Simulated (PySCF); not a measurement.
## Electronic structure of C3BiN3 (charge +2) in real space

The calculation's input:

```
mol = gto.M(atom='''
Bi    -0.00000     0.00000     0.00000
N      2.27394    -0.00002    -0.00000
C      3.47351    -0.00004    -0.00000
N     -1.13695     1.96930    -0.00000
C     -1.73672     3.00817    -0.00000
N     -1.13699    -1.96927     0.00000
C     -1.73679    -3.00813     0.00000''',
    basis={'Bi': 'def2-SVP', 'N': 'def2-SVP', 'C': 'def2-SVP'},
    ecp={'Bi': 'def2-SVP'},
    charge=2, spin=0)
mf = dft.RKS(mol, xc='B88,P86')
mf.grids.atom_grid = (75, 302)  # f atoms: at least (60, 302), unpruned
mf = mf.density_fit()  # Bi def2-universal-JKFIT, N def2-universal-JKFIT, C def2-universal-JKFIT
mf.conv_tol = 1e-09; mf.max_cycle = 55
mf.kernel(dm0)
```

Run with:

```sh
OMP_NUM_THREADS=2 python run.py
```

Core potentials replace the inner electrons of Bi.

These are results of RKS BP86, Bi def2-SVP with ECP60, N def2-SVP, C def2-SVP; non-relativistic Hamiltonian with scalar-relativistic core potentials where named; density fitting (PySCF 2.14.0), not measurements.

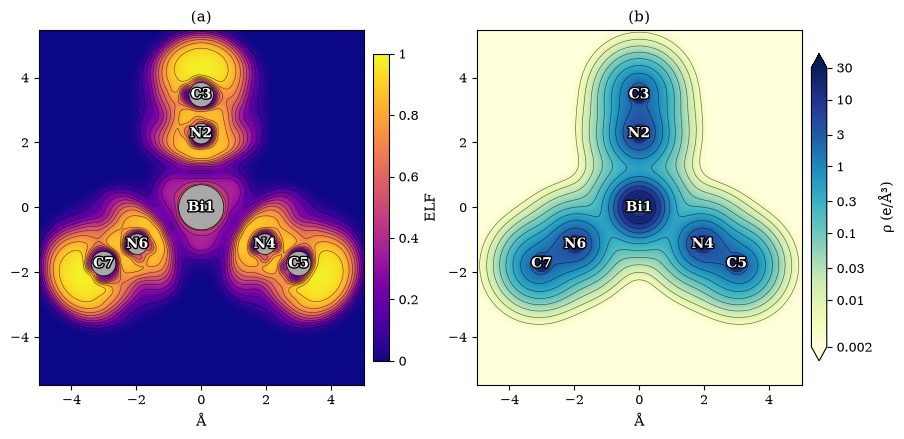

Figure 1. (a) ELF; (b) electron density on the molecular plane. Grey discs cover the atomic cores in the ELF map.

> Read the bonding off the picture.

The plane passes through Bi, N and C nuclei. C–N (1.20 Å): the density is about 3 e/Å³ at the midpoint; the ELF peaks at about 0.80 between the atoms (a multiple bond). Bi–N (2.27 Å): ρ at the midpoint is about 0.52 e/Å³; the ELF peaks at about 0.90 in the valence shell of N, 0.6 Å from its nucleus, and drops to about 0.20 between the two atoms. The ELF also peaks beside C5, C7 and C3, away from the bonds: lone-pair regions.

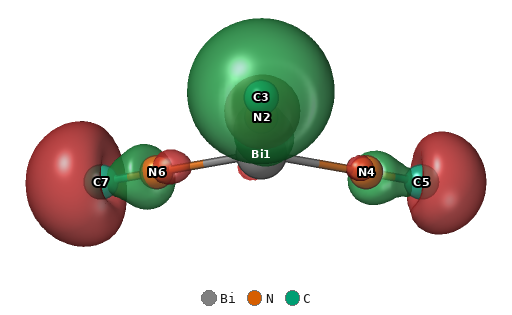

Figure 2. The HOMO at ±0.08 Å⁻³ᐟ² (green and red are the two phases), seen from one side.

> Describe this orbital and give its energy.

Its weight (Hirshfeld) is mainly on C3 (about 55 %), C7 (about 20 %) and C5 (about 10 %); it is symmetric in the molecular plane (an in-plane orbital: σ, lone-pair or in-plane π type). It is one of a degenerate set, so its orientation is arbitrary. Its energy is −18.00 eV.

The PySCF run behind this (7 atoms in its input) took 73 s on 2 threads of Intel Xeon at 2.7 GHz. The host was shared with other jobs, which can slow a run.
